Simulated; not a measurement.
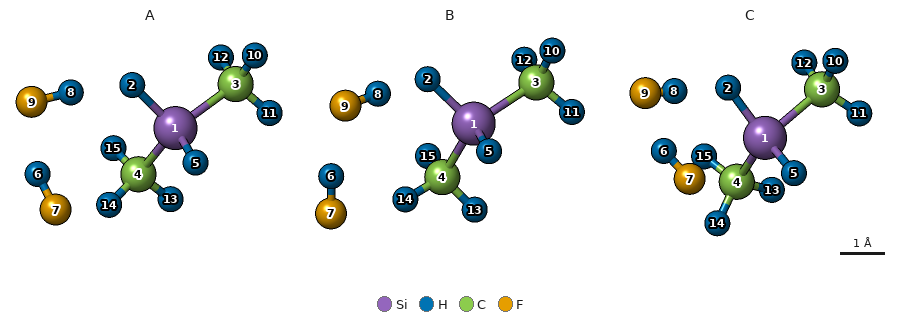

3 geometries from one relaxation of C2H10F2Si (started from a transition state, displaced along its imaginary mode), in shuffled order. Style: ball-and-stick. Shown from a free direction.

These are results of RKS PBE0-D4/def2-TZVP, not measurements. (force threshold 0.005 eV/Å; at most 200 steps)

Question: Order the frames from highest to lowest energy.

Answer: C, A, B. They are steps 0, 7, 51, at +67.9 kcal/mol, +0.62 kcal/mol relative to the last. F7 moves most after the best rigid fit: 1.61 Å. By element the largest moves are F 1.61 Å, H 0.96 Å, C 0.46 Å, Si 0.45 Å. Among the contacts that change: Si1–F7 2.263 → 4.018 Å, H8–F9 0.748 → 0.942 Å, H6–F7 0.879 → 0.934 Å, Si1–H2 1.469 → 1.514 Å. Among the angles between lasting bonds that change: H2–Si1–H5 122.8° → 105.5°, H2–Si1–C3 90.3° → 106.3°, C3–Si1–C4 107.6° → 113.9°. Over 42 accepted moves (51 points after the start) the energy falls by 67.9 kcal/mol. The largest force component goes from 16 to 0.0047 eV/Å. The line search rejected the trial steps at points 8, 17, 18, 21, 23, 32, 35, 39 and more of the run, counted from 0. The forces were under the threshold at step 24 (counted from 0), but the run went on from there.

Run time: a run of the PBE0-D4/def2-TZVP calculation behind this (15 atoms in its input) took 2.6 min (wall time) on 8 threads of Arm Neoverse N1. Command: `dft run in.yaml --threads 8 --pin off --events-out ev --progress --plain --max-ram 19148MiB`. The host was shared with other jobs. The program was a development build.
